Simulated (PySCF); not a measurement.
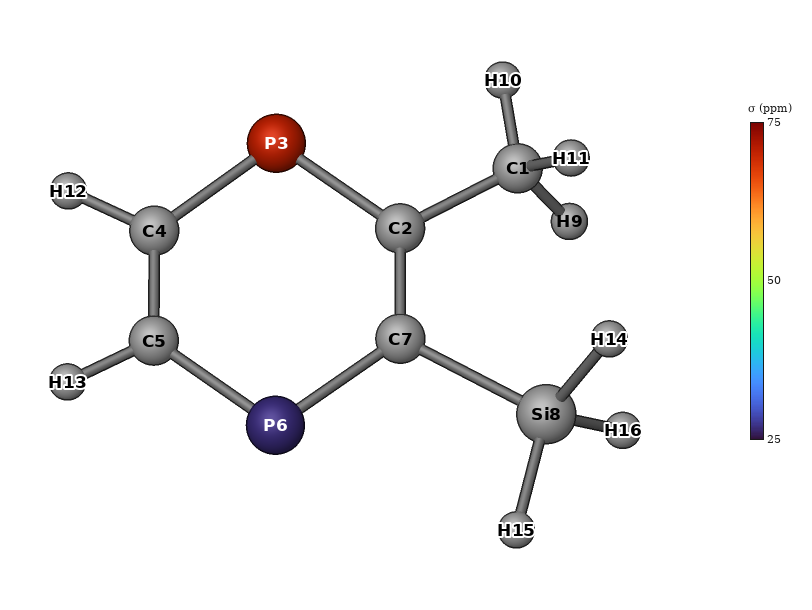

Atoms are coloured by their isotropic NMR shieldings (P only, the others grey). The computed structure is the end point of a GFN2-xTB optimisation. No frequency run is at hand to confirm it as a minimum. Method: GIAO PBE0/pcSseg-1 NMR shielding, non-relativistic, gas phase (PySCF 2.14.0).

Give the isotropic NMR shieldings of the P atoms atom by atom.

```tsv
atom	σ (ppm)
P3	70.7
P6	26.8
```

The geometry is semi-empirical. Around P, Si such bond lengths and angles can be off by a tenth of an ångström or more and by several degrees, and values that hang on the shape move with them.

Timing: the PBE0/pcSseg-1 NMR shielding run behind this (16 atoms in its input) took 32 s of wall time on one thread (processor not recorded).
